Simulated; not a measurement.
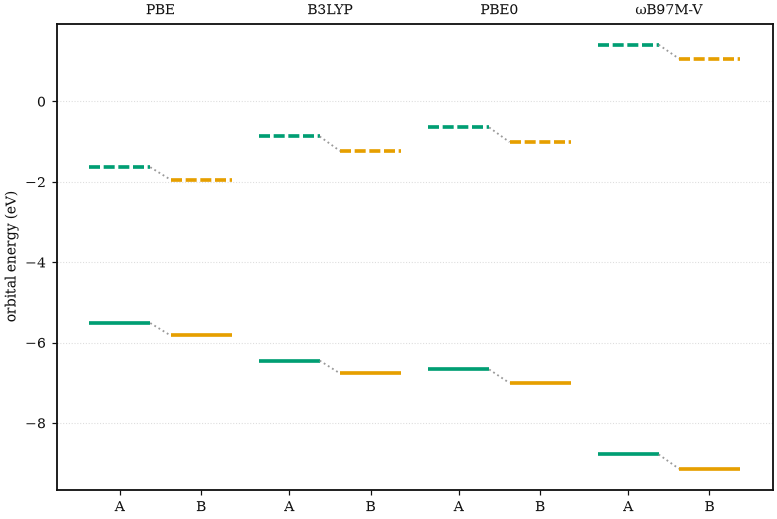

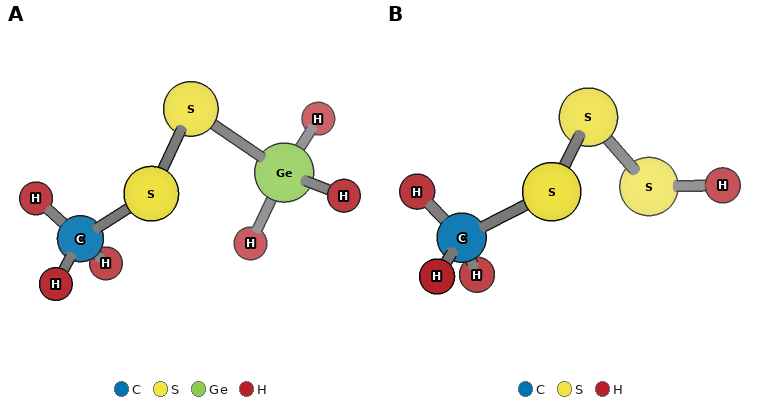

One change: A, CH₆GeS₂ (SMILES CS[S][GeH3]), becomes B, CH₄S₃ (SMILES CSSS). GeH₃ on S is replaced by SH. HOMO (solid) and LUMO (dashed) computed in def2-TZVPP at PBE0-D4/def2-TZVP geometries, both minima by their frequencies, gas phase. Empty levels above zero depend strongly on the basis.

Question: What does the change do to HOMO and LUMO?

Answer: PBE: the HOMO falls by 0.31 eV, the LUMO falls by 0.31 eV, and the separation goes from 3.88 to 3.88 eV. B3LYP: the HOMO falls by 0.32 eV, the LUMO falls by 0.36 eV, and the separation goes from 5.58 to 5.53 eV. PBE0: the HOMO falls by 0.34 eV, the LUMO falls by 0.36 eV, and the separation goes from 6.02 to 5.99 eV. ωB97M-V: the HOMO falls by 0.36 eV, the LUMO falls by 0.35 eV, and the separation goes from 10.19 to 10.20 eV.

Question: Do the functionals agree on the effect?

Answer: They agree on the direction for both levels; the HOMO shift lies between −0.36 and −0.31 eV and the LUMO shift between −0.36 and −0.31 eV, while the separations themselves differ by up to 6.3 eV between functionals.

Note: one conformer of each flexible molecule.
